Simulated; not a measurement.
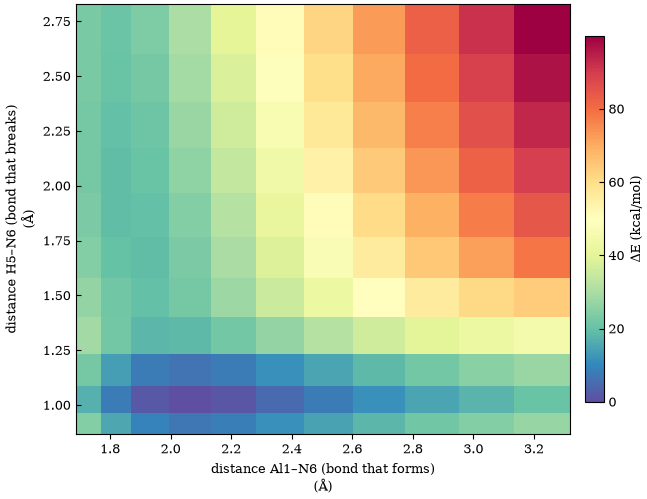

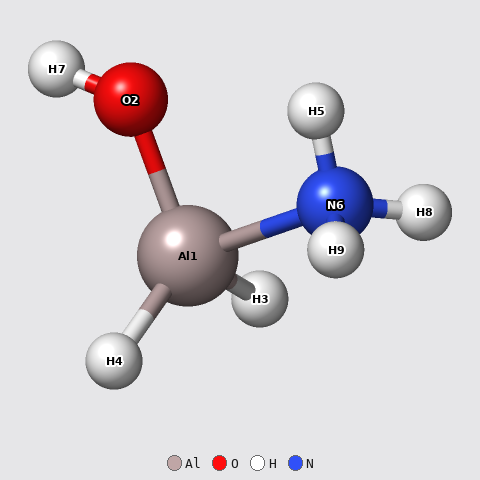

Energy landscape of the reacting system AlH₆NO (fragments AlH₃O + H₃N where the first distance is long, AlH₆NO where the second is long). First axis: distance Al1–N6 (bond that forms). Second axis: distance H5–N6 (bond that breaks). Relaxed at each point: all other coordinates. The scan uses an 11 × 11 grid. Points are written as (first, second). Energies are in kcal/mol, from the lowest grid point. Energies and slopes of some neighbouring points disagree (a jump in structure or state, or too coarse a mesh). The reference is spin-restricted, so regions where a bond is pulled apart into radicals lie too high. Method: RKS B3LYP-D4/def2-SVP.

Drawn: one coloured cell a grid point. The second picture is the structure at the lowest point.

Q: What does the map say about the system?

A: The lowest grid point is at (2.061 Å, 1.019 Å). Some other grid points that lie below all their computed neighbours, which need not make them true minima: (1.812 Å, 1.869 Å) (19 kcal/mol higher). The highest grid point, (3.228 Å, 2.718 Å), lies 100 kcal/mol above the lowest.

Grid values (kcal/mol):

```csv
"second ↓, first →",1.728,1.812,1.929,2.061,2.205,2.359,2.520,2.688,2.863,3.043,3.228
2.718,23,21,23,30,40,51,62,73,83,92,100
2.496,23,20,22,29,38,49,60,70,80,89,97
2.280,22,20,21,27,36,47,57,68,77,86,94
2.071,23,19,20,26,34,44,54,64,74,82,89
1.869,23,19,20,24,32,41,51,60,69,77,84
1.675,24,20,19,23,30,38,47,56,64,72,79
1.491,27,22,20,22,28,35,43,50,56,61,64
1.318,29,22,18,19,22,27,32,36,40,43,45
1.159,22,14,8,6,8,11,15,19,22,25,28
1.019,17,8,2,0,1,5,8,12,15,18,20
0.918,25,16,9,7,8,12,15,18,21,24,27
```

Each point was launched as `dft run input.yaml --threads 1 --pin off --max-ram 2560MiB --backend cpu --events-out ev --progress --plain --runs-dir out`. The whole map (121 points run) took 26 min on 1 thread of Arm Neoverse V2 (shared host).
